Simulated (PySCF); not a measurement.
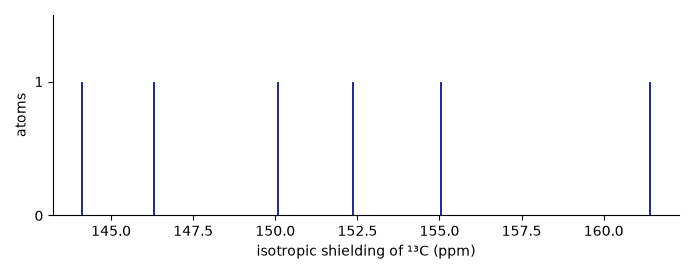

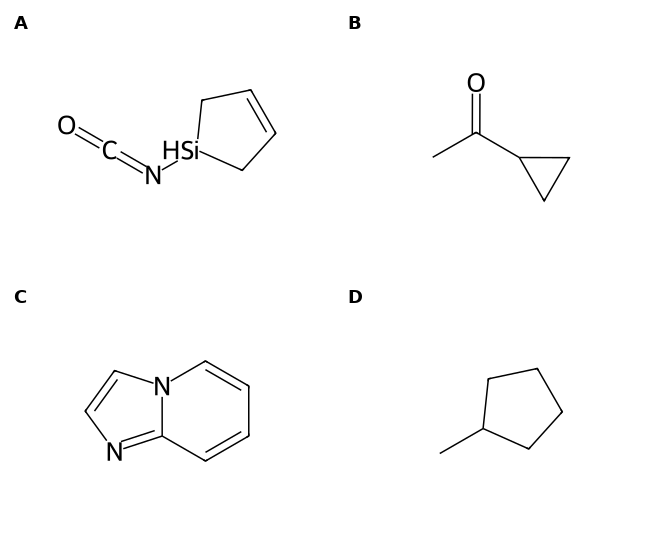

The sticks are computed shieldings of one of the molecules, for one fixed geometry (PBE0-D3(BJ)/def2-TZVP) with near-equal lines merged to their mean. Low shielding means a high chemical shift. Method: GIAO B97-2/pcSseg-2 NMR shielding, non-relativistic, gas phase (PySCF 2.14.0).

Which molecule gives this pattern?

D, `CC1CCCC1`. Its 6 C atoms give lines at 144.1, 146.3, 150.1, 152.4, 155.1, 161.4 ppm.

Cost: 4 timed runs behind this (B97-2/pcSseg-2 NMR shielding; inputs of 14 to 18 atoms) took 14 to 51 s of wall time each, on 2 threads of AMD EPYC 9R45 or Intel Xeon Platinum 8488C. The hosts were shared, so the times are rough.
